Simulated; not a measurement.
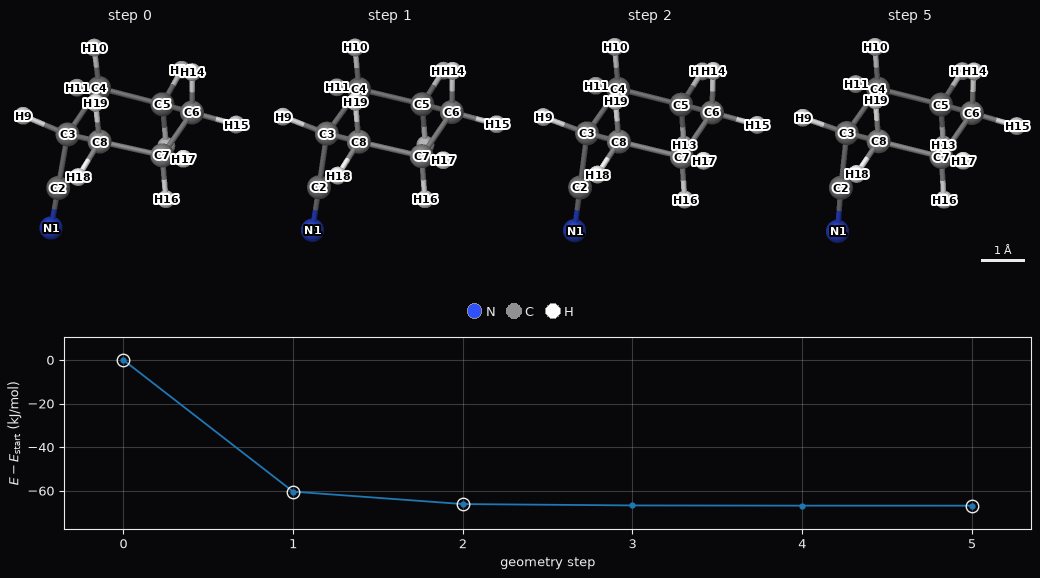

Frames of a relaxation of C7H11N (coarse preliminary run), marked on the history of the run. Style: ball-and-stick. Shown from a free direction.

The start comes from a force field.

Theory: RKS PBE-D4/def2-SVP. (force threshold 0.03 eV/Å; at most 200 steps)

Question: What happens along the run?

Answer: The atom that moves furthest after the best rigid fit is N1 (0.17 Å). Largest moves by element: N 0.17 Å, H 0.10 Å, C 0.07 Å. Near-neighbour distances that change, for instance: C3–C4 1.634 → 1.550 Å, N1–C2 1.101 → 1.172 Å, C3–C8 1.484 → 1.550 Å, C4–H11 1.064 → 1.109 Å. Among the angles between lasting bonds that change: C4–C5–H12 105.1° → 109.7°, C4–C3–H9 104.9° → 109.1°, C3–C8–H19 110.9° → 107.2°. After 5 geometry steps the energy has fallen by 66.8 kJ/mol. The largest force component goes from 9.4 to 0.0061 eV/Å. The run took of the order of 40 core-seconds on a shared host. From step 0 to 1: N1 moves most (0.08 Å), energy −60.4 kJ/mol. From step 1 to 2: N1 moves most (0.05 Å), energy −5.70 kJ/mol. From step 2 to 5: N1 moves most (0.08 Å), energy −0.74 kJ/mol.

```tsv
step	E − E(0), kJ/mol	largest force component, eV/Å
0	0.00	9.3659
1	-60.35	1.2582
2	-66.06	0.4497
3	-66.69	0.0689
4	-66.79	0.0729
5	-66.80	0.0061
```

Hardware: 2 threads of AMD EPYC 7R13. The machine was shared, and the program was a development build.
